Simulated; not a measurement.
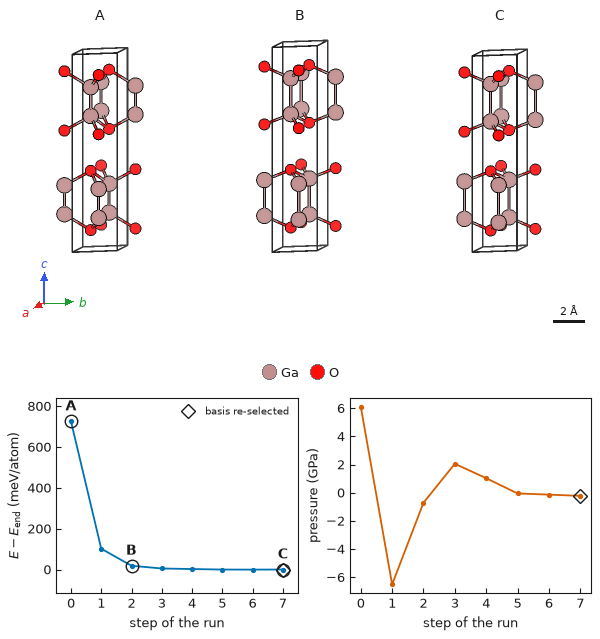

Frames of a relaxation of a crystal of GaO (a generated structure, set up in P6_3/mmc) (coarse preliminary run), marked on the history of the run. Style: ball-and-stick. Shown: the cell of the calculation, slightly off an axis.

Method: DFT PBEsol, scalar-relativistic, plane waves, PAW.

Input file:
```yaml
crystal:
  lattice:
    - [3.074007657, 0.0, 0.0]
    - [-1.5370038285, 2.6621687224, 0.0]
    - [0.0, 0.0, 13.077261157]
  atoms:
    - { symbol: Ga, position: [0.3333333333, 0.6666666667, 0.177] }
    - { symbol: Ga, position: [0.6666666667, 0.3333333333, 0.677] }
    - { symbol: Ga, position: [0.3333333333, 0.6666666667, 0.323] }
    - { symbol: Ga, position: [0.6666666667, 0.3333333333, 0.823] }
    - { symbol: O, position: [0.3333333333, 0.6666666667, 0.6] }
    - { symbol: O, position: [0.6666666667, 0.3333333333, 0.1] }
    - { symbol: O, position: [0.3333333333, 0.6666666667, 0.9] }
    - { symbol: O, position: [0.6666666667, 0.3333333333, 0.4] }
basis:
  ecutwfc: 420
kpoints:
  mp_grid: { grid: [6, 6, 2] }
hamiltonian:
  xc: pbesol
scf:
  occupations: { method: gaussian, width: 0.1 }
output:
  forces: true
  stress: true
  eigenvalues: true
relax:
  adjacent_minimum: "off"
  f_tol: 0.05
  max_steps: 80
  cell: { stress_tol: 0.5 }
```

Command:
```bash
dft run input.yaml --threads 4 --pin off --max-ram 12288MiB --backend cpu --events-out ev --progress --plain --runs-dir out
```

What happens along the run?

The energy falls by 725 meV per atom in 6 accepted moves (7 points after the start). Largest force component: 13 eV/Å at the start, 0.022 eV/Å at the end. The pressure goes from 6.11 to −0.23 GPa. The SCF was repeated once at an unchanged geometry on a basis and grid sized afresh for the cell, which shifted the energy by 0.5 meV per atom at most. The largest moves relative to the cell, 0.29 Å, are those of Ga1, Ga2, Ga3 and Ga4. Ga2 goes along −c. Largest moves by element: Ga 0.29 Å, O 0.01 Å. Cell: a = b 3.074 → 3.069 Å (−0.2 %), c 13.077 → 12.977 Å (−0.8 %). Volume −1.1 %. Among the contacts that change: Ga1–Ga3 1.909 → 2.480 Å, Ga1–O6 2.041 → 1.913 Å. Bond angles that change, for instance: O6–Ga1–O6 97.7° → 106.7°, Ga1–O6–Ga1 97.7° → 106.7°, Ga3–Ga1–O6 119.6° → 112.1°. The space group stays P6_3/mmc (No. 194). Cost: 27 s on 4 threads of Intel(R) Xeon(R) Processor @ 2.50GHz (Skylake/Cascade Lake), on a shared host, peak memory 0.51 GiB. Energy changes below include the shifts from bases selected anew. From step 0 to 2: Ga atoms move most (0.19 Å), volume +4.5 %, energy −706 meV per atom. From step 2 to 7: O atoms move most (0.13 Å), volume −5.3 %, energy −18.5 meV per atom.

Limits of the set-up: without a dispersion correction the spacing of layers or molecules that only dispersion holds together is unreliable.
